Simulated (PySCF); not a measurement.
**Run report: Si2H5Br (charge +1), single-point calculation**

System: Si2H5Br, charge +1, multiplicity 2.
Method: NEVPT2/6-31G*, ROHF (PySCF 2.14.0).

The geometry is that of the parent species in another charge or spin state. The geometry comes from this level: PBE0-D4/def2-TZVP.

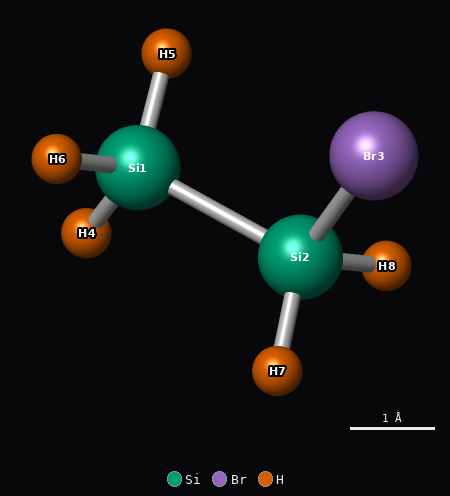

*The structure as given in the input (ball-and-stick view, seen at a tilt; atoms are numbered from 1 in the order of the input).*

Bond lengths as drawn: Br–Si 2.23 Å, H–Si 1.48 to 1.49 Å and Si–Si 2.34 Å.

Input file (job.py)
```python
import numpy
from pyscf import gto, scf, mp, mcscf, mrpt

system = gto.Mole()
system.atom = [
    ('Si', (-0.690000, 0.902700, -0.398400)),
    ('Si', (0.515800, -0.969400, 0.308800)),
    ('Br', (2.500800, -0.280200, 1.059200)),
    ('H', (-2.023500, 0.479600, -0.905700)),
    ('H', (0.056200, 1.586200, -1.486000)),
    ('H', (-0.870900, 1.834000, 0.744600)),
    ('H', (-0.159800, -1.684200, 1.420900)),
    ('H', (0.763500, -1.925900, -0.799300)),
]
system.basis = '6-31g*'
system.charge = 1
system.max_memory = 1860
system.spin = 1
system.verbose = 3
system.build()

myscf = scf.ROHF(system)
myscf.conv_tol = 1e-10
myscf.kernel()
if not myscf.converged:
    myscf = myscf.newton().run(myscf.mo_coeff, myscf.mo_occ)

pt = mp.MP2(scf.addons.convert_to_uhf(myscf)).run()
noons, natorbs = mcscf.addons.make_natural_orbitals(pt)
print('natural occupations', numpy.round(noons[:40], 4))
cas = mcscf.CASSCF(myscf, 4, 3)
cas.fix_spin_(ss=0.75)
cas.natorb = True
cas.kernel(natorbs)
e_pt2 = mrpt.NEVPT(cas).kernel()
e_tot = cas.e_tot + e_pt2
print('E(%s) = %.9f' % ('NEVPT2', e_tot))
```

Launched with:
```bash
OMP_NUM_THREADS=1 python job.py
```

What the program printed
```
converged SCF energy = -3152.51019195267
E(UMP2) = -3152.96101569812  E_corr = -0.450823745456385
E(SCS-UMP2) = -3152.94462765308  E_corr = -0.434435700412985
natural occupations [2.     2.     2.     2.     2.     2.     2.     1.9999 1.9999 1.9997
 1.9997 1.9997 1.9997 1.9996 1.9996 1.9996 1.9996 1.9995 1.9994 1.9958
 1.9958 1.9958 1.9958 1.9958 1.9871 1.981  1.9774 1.9764 1.976  1.9755
 1.9664 1.9561 1.9524 1.0066 0.0315 0.0203 0.0195 0.0151 0.0144 0.0136]
CASSCF energy = -3152.52761296164
CASCI E = -3152.52761296164  E(CI) = -2.95993131780187  S^2 = 0.7500000
Sr    (-1)',   E = -0.00156715880544
Si    (+1)',   E = -0.00603734117737
Sijrs (0)  ,   E = -0.30752949236297
Sijr  (+1) ,   E = -0.03584733282502
Srsi  (-1) ,   E = -0.04173468330370
Srs   (-2) ,   E = -0.00714601628051
Sij   (+2) ,   E = -0.00255113333114
Sir   (0)' ,   E = -0.03030241022560
Nevpt2 Energy = -0.432715568311750
E(NEVPT2) = -3152.960328530
```

Key numbers

- outcome: converged
- total energy: −3152.960329 hartree
- SCF energy: −3152.510192 hartree
- correlation energy: −0.450137 hartree
- basis functions: 78
- ⟨S²⟩: 0.750
- hardware: 1 thread of Arm Neoverse V1, 24 GiB of memory available, shared host
- wall time: 38 s
- peak memory: 0.3 GiB

Notes

Also noted for this run: dipole of an ion depends on the origin.
